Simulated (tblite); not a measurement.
# Frequency calculation, with input and output: Si4H9

- system: Si4H9, multiplicity 2, SMILES [SiH2][SiH2][SiH2][SiH3]
- method: GFN2-xTB harmonic vibrations, gas phase (tblite 0.8.0)

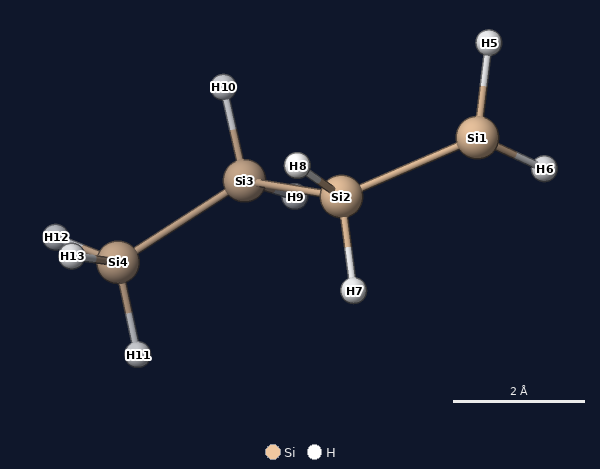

*The structure as given in the input (ball-and-stick view, seen at a tilt; atoms are numbered from 1 in the order of the input).*

Bond lengths as drawn: H–Si 1.47 to 1.48 Å and Si–Si 2.28 to 2.33 Å.

Results in brief

- outcome: converged
- total energy: −310.5829 eV
- zero-point energy: 44.1640 kcal/mol
- hardware: 1 CPU thread, shared host
- wall time: 0.87 s
- peak memory: 0.52 GiB

Input file
```
{"job": {"kind": "ir", "xc": "GFN2-xTB", "basis": "xTB"}, "charge": 0, "multiplicity": 2}
Si     3.025029    -0.739909    -0.015457
Si     0.779414    -0.877325     0.344868
Si    -0.762634     0.730050    -0.341582
Si    -3.028546     0.280897    -0.193583
H      3.811064     0.330938     0.609285
H      3.550994    -0.816603    -1.383632
H      0.364191    -2.175376    -0.226619
H      0.615869    -1.062100     1.801459
H     -0.417343     1.077397    -1.734718
H     -0.446066     1.972519     0.389173
H     -3.414473    -0.758496    -1.152762
H     -3.903164     1.430048    -0.446151
H     -3.375502    -0.222308     1.139292
```

The first line tells a small driver script what to run in tblite; the rest is the geometry in Å.

Launched with:
```bash
OMP_NUM_THREADS=1 python <driver script> task.json out
```

Output
```
mode    cm-1     km/mol
  1      20.9      0.01
  2      34.7      0.00
  3      62.7      1.34
  4      99.3      0.41
  5     110.5      0.81
  6     288.8     46.19
  7     326.4      0.32
  8     366.6      2.34
  9     388.3     25.30
 10     393.8     33.04
 11     436.8     10.02
 12     454.4      8.77
 13     476.6      4.87
 14     530.0     13.88
 15     570.4      7.94
 16     597.8   1250.13
 17     617.6      0.59
 18     686.8     14.79
 19     782.2    610.70
 20     810.9     72.94
 21     821.8    490.76
 22     826.5    147.95
 23     830.3     79.89
 24     845.9    102.08
 25    2091.7    155.78
 26    2096.6     49.09
 27    2118.5    467.82
 28    2126.0    284.84
 29    2199.5    230.30
 30    2201.3    466.67
 31    2223.1    450.12
 32    2226.7    533.40
 33    2229.6    164.84
ZPE 184.782  H(298)-E 215.319  G(298)-E 90.741 kJ/mol  S 417.84 J/(mol K)
```

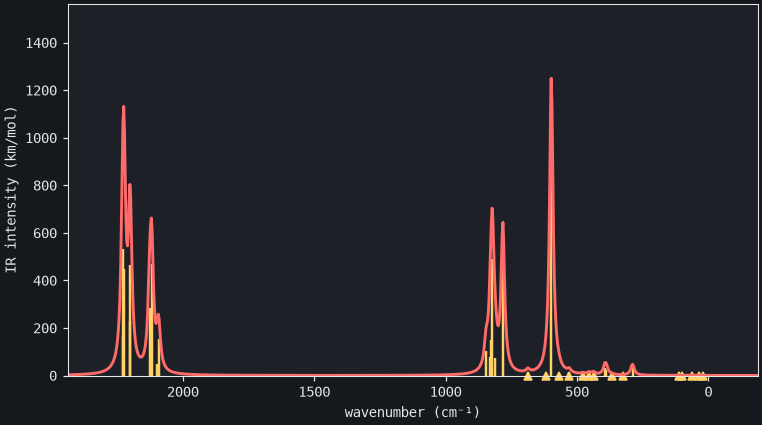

*Harmonic infrared spectrum, unscaled: sticks (degenerate modes added up, dark ones marked on the axis) with a Lorentzian envelope of 16 cm⁻¹ full width, scaled to the tallest stick.*

33 modes from 21 to 2230 cm⁻¹, none imaginary. The strongest line is at 598 cm⁻¹ (1250 km/mol).

Hardware: one thread of Arm Neoverse N1. The machine was shared with other jobs.
